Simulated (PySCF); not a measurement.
## Electronic structure of C$_{6}$H$_{16}$N$_{2}$Si in real space

```xyz
25

C     2.8383   -0.9046    0.4532
C     1.3705   -0.6240    0.7515
N     0.7748    0.1197   -0.3553
C     0.2277   -0.7170   -1.4079
C    -1.2064   -1.0459   -0.9568
C    -1.5777    0.1674   -0.0840
C    -2.1481   -0.2274    1.2767
N    -0.3279    0.9097    0.0634
Si   -0.1515    2.6108   -0.0915
H     2.9421   -1.5344   -0.4271
H     3.3030   -1.4091    1.2967
H     3.3588    0.0304    0.2674
H     0.8457   -1.5686    0.9597
H     1.2939    0.0129    1.6351
H     0.8419   -1.6018   -1.5684
H     0.2080   -0.1241   -2.3275
H    -1.2201   -1.9604   -0.3624
H    -1.8813   -1.1730   -1.7999
H    -2.3109    0.8000   -0.5966
H    -3.0815   -0.7719    1.1495
H    -1.4443   -0.8525    1.8214
H    -2.3391    0.6669    1.8647
H    -1.2500    3.1748    0.6982
H     1.1628    2.9058    0.4684
H    -0.2397    3.1404   -1.4621
```

Geometry: GFN2-xTB.

Level of theory: PBE0/pcSseg-1, SCF density, gas phase, non-relativistic (PySCF 2.14.0).

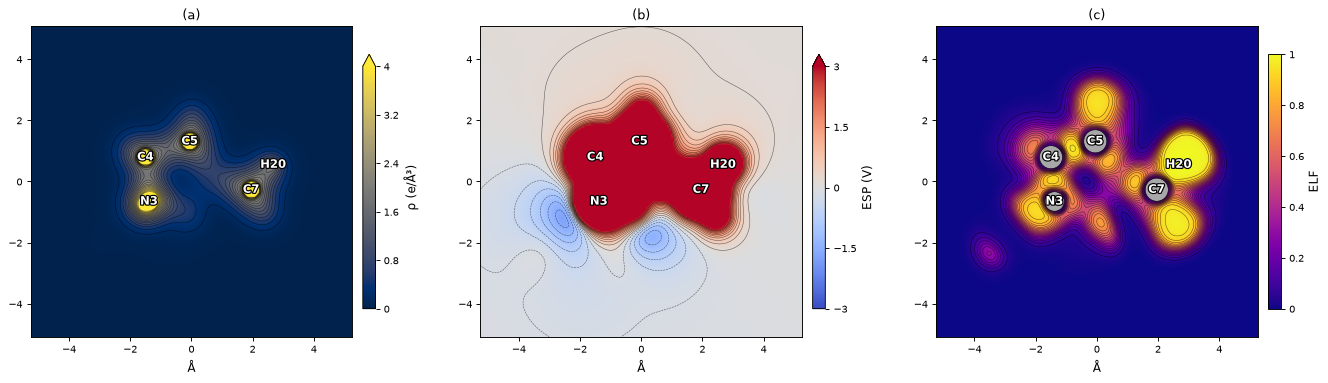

Figure 1. (a) electron density; (b) molecular electrostatic potential; (c) electron localisation function on the plane of atoms N3, C4 and C5. Grey discs cover the atomic cores in the ELF map.

What does the map show?

The section cuts through N, C and H sites. C–N (1.45 Å): the density is about 2 e/Å³ at the midpoint; the ELF peaks at about 0.95 between the atoms, as expected for localised, covalent bonding. C–C (1.54 Å): ρ is about 1.6 e/Å³ halfway; the ELF peaks at about 0.95 between the atoms (a covalent bond). C–H (1.09 Å): ρ at the midpoint is about 2 e/Å³; the ELF climbs to about 1 towards the hydrogen, as it does in any bond to H (a covalent bond by its length). The ELF also peaks beside N3, away from the bonds: lone-pair regions. In this plane, outside the dense part of the molecule, the potential is most negative (−1.7 V) near N3.

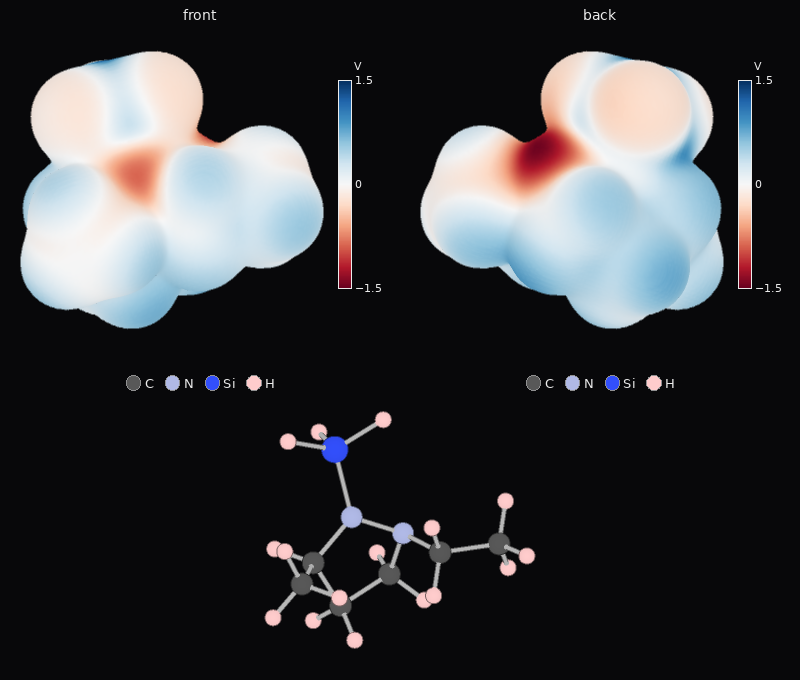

Figure 2. The electrostatic potential painted on the density surface at 0.002 e/bohr³, seen from the front and from behind; red is negative and blue positive. The bare structure is drawn below in the same view.

Describe the electrostatic potential map.

The most negative region (about −1.4 V) lies over N3, the most positive (about +1.0 V) over Si9. N3 is a likely acceptor of a hydrogen bond.

Time and hardware: the PBE0/pcSseg-1 NMR shielding run behind this (25 atoms in its input) needed 3.6 min of wall time on one thread (processor not recorded).
